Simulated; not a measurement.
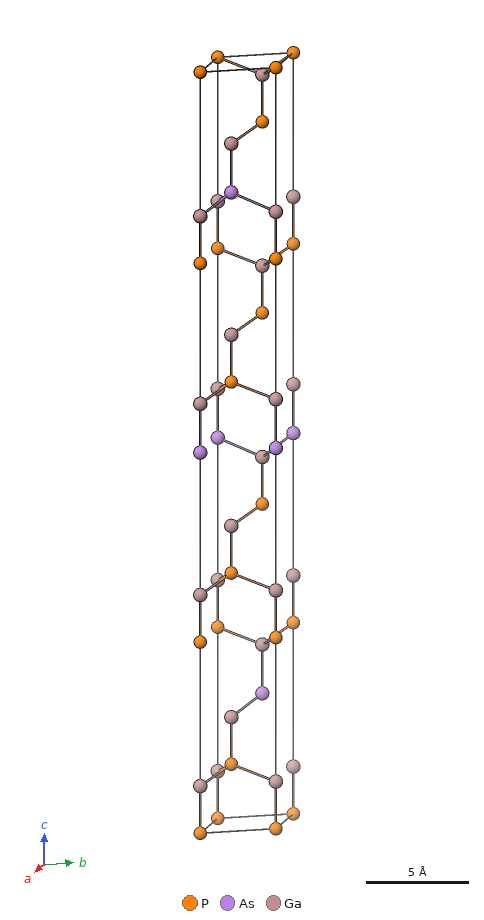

This ball-and-stick model is shown slightly off an axis. The frame is the conventional unit cell; atoms at its boundary are shown with their periodic copies.

Ga₄AsP₃, space group R3m (No. 160), a = 3.892 Å, b = 3.892 Å, c = 38.145 Å, α = 90.00°, β = 90.00°, γ = 120.00°. The initial geometry was a structure type filled with these elements by a generator (whether the compound takes this form wasn't checked). Earlier steps of the study, as a rule a relaxation of our own, may have changed the cell and positions, so they can lie some per cent off the listed ones. A calculation with the program used it as input.

This one geometry was computed with an electronic-structure code (DFT, plane waves, PAW) at five levels of theory: PBE with spin-orbit coupling, HSE06, PBE0, r2SCAN and PBE. It was relaxed beforehand with r2SCAN.

Question: Which level gives the highest pressure at this volume, and what does that say about its equilibrium volume?

Answer: Highest: PBE with spin-orbit coupling (2.5 GPa) and PBE (2.6 GPa), which points to the largest equilibrium volume. Lowest, with the smallest volume: r2SCAN (0.0 GPa). Levels within 0.5 GPa of each other can't be told apart.

Question: How does the band gap change with the level of theory?

Answer: PBE with spin-orbit coupling: a gap of 1.20 eV, direct; PBE: a gap of 1.28 eV, direct; r2SCAN: a gap of 1.67 eV, direct; HSE06: a gap of 2.08 eV, indirect; PBE0: a gap of 2.75 eV, indirect.

Question: Collect the results in a table.

Answer:
| level | cutoff (eV) | k-mesh of the run's cell | gap (eV) | pressure (GPa) |
| --- | --- | --- | --- | --- |
| PBE with spin-orbit coupling | 420 | 8×8×8 | 1.20 | 2.5 |
| HSE06 | 420 | 4×4×4 | 2.08 | 0.9 |
| PBE0 | 420 | 4×4×4 | 2.75 | 0.6 |
| r2SCAN | 500 | 8×8×8 | 1.67 | 0.0 |
| PBE | 420 | 8×8×8 | 1.28 | 2.6 |

Gaps are taken on the k-mesh, the band path or extra points of each run.

Time and hardware: 5 timed runs behind this (inputs of 8 atoms) needed 26 s to 3.9 min of wall time each (median 2.4 min), on 4 threads of Arm Neoverse V2. Of these: PBE band structure, 26 s; r2SCAN single point, 32 s; HSE06 single point, 3.7 min; PBE0 single point, 3.9 min. Launch command: `dft run input.yaml --threads 4 --pin off --max-ram 6451MiB --backend cpu --events-out ev --progress --plain --runs-dir out`. Each time covers all that its run computed. The hosts were shared, and the program was a development build.
